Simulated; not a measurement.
# C$_{3}$H$_{8}$AlF: what the fields show

The calculation's input:

```
crystal:
  periodic: [false, false, false]
  atoms:
    - {symbol: C, position_ang: [-1.806333, -0.350410, -0.690054]}
    - {symbol: Al, position_ang: [-0.013972, -0.041048, 0.011390]}
    - {symbol: C, position_ang: [1.019674, -1.440073, 0.905630]}
    - {symbol: C, position_ang: [0.828202, 1.749762, -0.179821]}
    - {symbol: F, position_ang: [-0.007899, 2.654695, -0.850622]}
    - {symbol: H, position_ang: [-2.494411, -0.657741, 0.104914]}
    - {symbol: H, position_ang: [-2.219636, 0.541055, -1.166976]}
    - {symbol: H, position_ang: [-1.808795, -1.160327, -1.427489]}
    - {symbol: H, position_ang: [1.963755, -1.082452, 1.324591]}
    - {symbol: H, position_ang: [0.446321, -1.898231, 1.718493]}
    - {symbol: H, position_ang: [1.257726, -2.250167, 0.206863]}
    - {symbol: H, position_ang: [1.775660, 1.705294, -0.734706]}
    - {symbol: H, position_ang: [1.080206, 2.195144, 0.792685]}
basis:
  gaussian: {orbitals: def2-TZVPP}
hamiltonian: {xc: pbe0, dispersion: d4}
output: {orbitals: {seedname: orbitals}}
```

Launched as:

```sh
dft run in.yaml --threads 4 --pin off --events-out ev --progress --plain --max-ram 10444MiB
```

Geometry: PBE0-D4/def2-TZVP.

Level of theory: RKS PBE0-D4/def2-TZVPP.

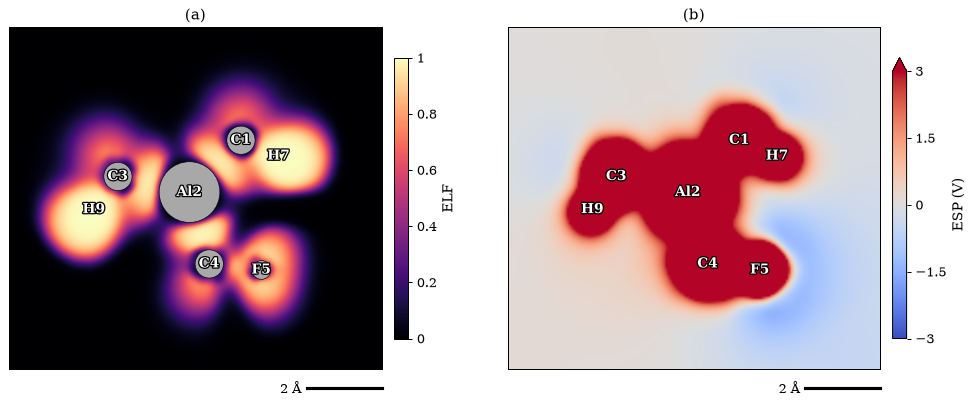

Figure 1. (a) electron localisation function; (b) electrostatic potential on the plane of atoms Al2, C1 and H7. Grey discs cover the atomic cores in the ELF map.

Read the bonding off the picture.

- The section cuts through C, Al, F and H sites.
- C–F (1.40 Å): the ELF peaks at about 0.85 between the atoms: a shared but strongly polarised pair.
- C–Al (1.95 Å): the ELF peaks at about 0.95 between the atoms (a shared but strongly polarised pair).
- C–H (1.09 Å): the ELF climbs to about 1 towards the hydrogen, as it does in any bond to H: an ordinary covalent bond to hydrogen.
- The ELF also peaks beside F5, away from the bonds: lone-pair regions.
- In this plane, outside the dense part of the molecule, the potential is most negative (−1.4 V) near F5.

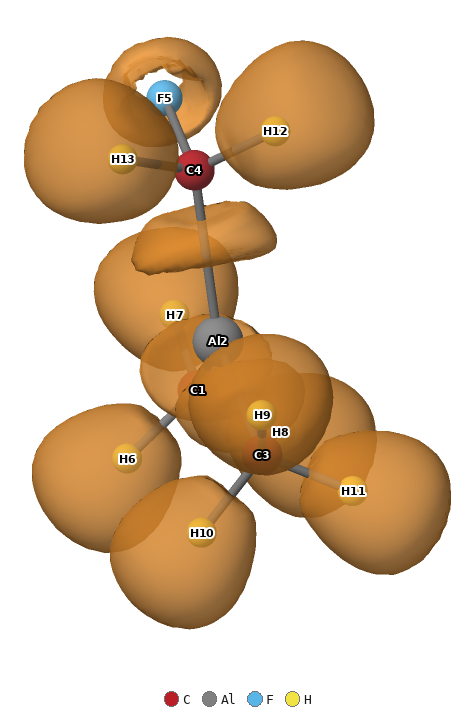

Figure 2. Isosurface of the electron localisation function at 0.85 (orange), seen at an oblique angle. Core shells and regions of very low density are left out.

Identify the bonds, lone pairs and shells in this picture.

At this value the surface marks out three regions between bonded Al–C atoms (shared pairs), eight regions around hydrogen nuclei and one region wrapped around F (its valence shell).

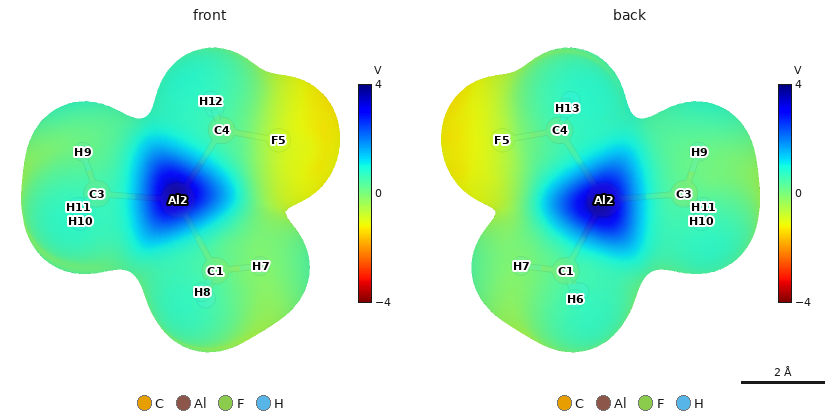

Figure 3. The molecular electrostatic potential painted on the density surface at 0.002 e/bohr³, seen from the front and from behind; the colour scale runs from red (negative) to blue (positive).

Where is the surface potential most negative and most positive?

The most negative region (about −1.3 V, or −30 kcal/mol for a unit charge) lies over F5, the most positive (about +3.5 V, or +81 kcal/mol for a unit charge) over Al2.

The PBE0-D4/def2-TZVPP single point behind this (13 atoms in its input) needed 2.6 s on 4 threads of Arm Neoverse V2. The host was shared, so the time is rough. The program was a development build.
